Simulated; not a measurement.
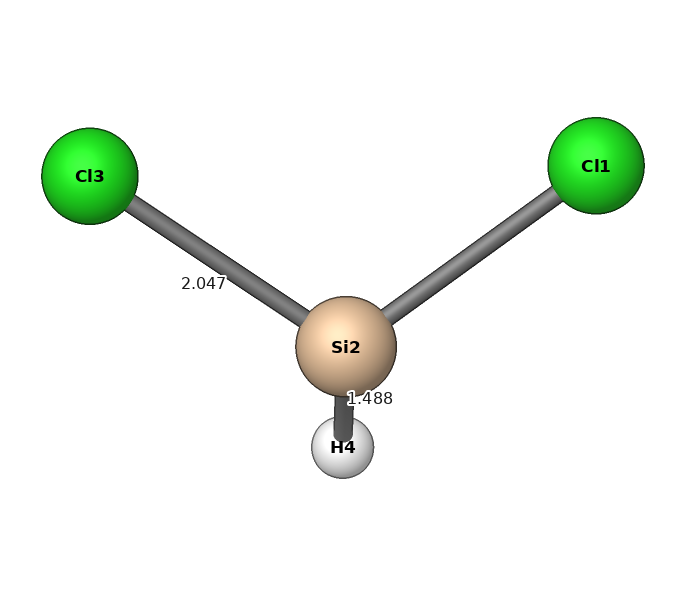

Bond lengths are marked in Å; every bond is drawn as one stick. The species is neutral and a spin doublet. Computed geometry: PBE0-D4/def2-TZVP optimisation. No frequency run is at hand to confirm it as a minimum.

### Assign a bond order to each marked bond.

Si2–Cl3 single; Si2–H4 single. This is one Lewis structure.

### Give the structure as SMILES.

Cl[SiH]Cl

Time and hardware: the PBE0-D4/def2-TZVP relaxation behind this (4 atoms in its input) needed 13 s on 2 threads of Arm Neoverse V2. The host was shared, so the time is rough. The program was a development build.
